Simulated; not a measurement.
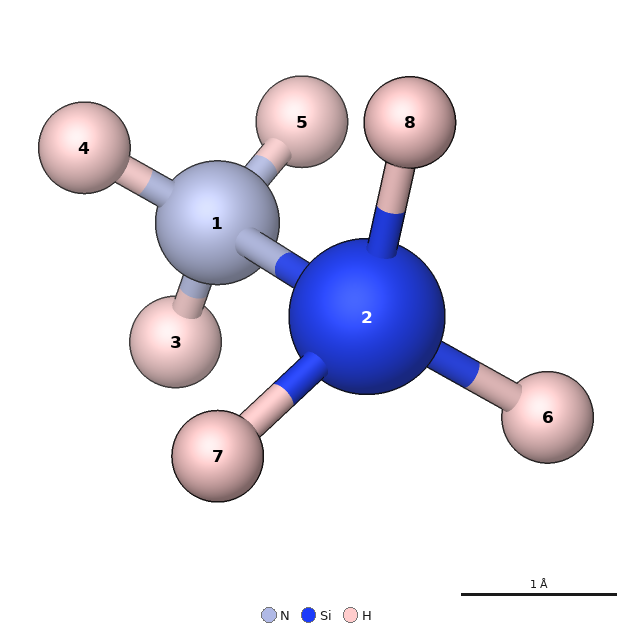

Numbered structure. The species has charge +1 and is a spin singlet. The geometry was computed by an optimisation with PBE0-D4/def2-TZVP. No frequency run is at hand to confirm it as a minimum.

Q: What is the geometry at Si2?

A: Si2 has 4 neighbours (N1 at 1.90, H6 at 1.47, H7 at 1.47, H8 at 1.47 Å); the arrangement is tetrahedral.

Q: How are the neighbours of atom 1 arranged?

A: N1 has 4 neighbours (Si2 at 1.90, H3 at 1.02, H4 at 1.02, H5 at 1.02 Å); the arrangement is tetrahedral.

Timing: the PBE0-D4/def2-TZVP relaxation behind this (8 atoms in its input) took 6.5 s of wall time on 2 threads of Arm Neoverse V1. The host was shared, so the time is rough. The program was a development build.
